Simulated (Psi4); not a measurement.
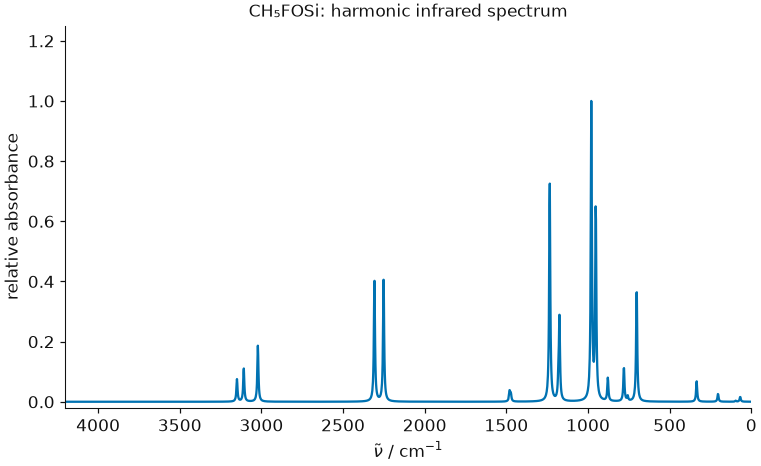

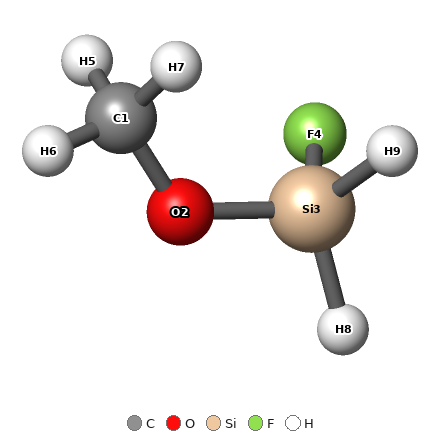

Infrared spectrum of CH₅FOSi, SMILES CO[SiH2]F. Unscaled harmonic wavenumbers and double-harmonic intensities, PBE0/def2-SVP (dispersion D4) in Psi4 1.11, at a geometry relaxed at this level, isolated molecule. Lorentzian lines of 8 cm⁻¹ full width. Close modes add up in the curve.

### Which lines are the most intense?

979.3 cm⁻¹ (288.6 km/mol), 1234.3 cm⁻¹ (210.8 km/mol) and 952.4 cm⁻¹ (184.6 km/mol).

### Which is the highest mode?

3149.5 cm⁻¹ (21.3 km/mol).

### List the modes.

```tsv
cm⁻¹	km/mol
67.8	4.7
95.3	0.9
203.7	7.6
334.5	19.5
701.9	109.9
757.0	4.7
780.1	32.9
878.3	22.0
952.4	184.6
979.3	288.6
1174.6	77.1
1181.0	16.9
1234.3	210.8
1472.1	6.2
1477.5	2.8
1480.4	7.9
2251.6	116.2
2307.7	116.2
3021.5	53.4
3107.9	31.7
3149.5	21.3
```

Caveats: double-zeta basis; one conformer of a flexible molecule.

Run time: the Psi4 run behind this (9 atoms in its input) needed 7.7 min on one thread of Intel Xeon Platinum 8259CL (Skylake/Cascade Lake). Command: `psi4 -n 1 calc.in calc.out`. The host was shared with other jobs, which can slow a run.
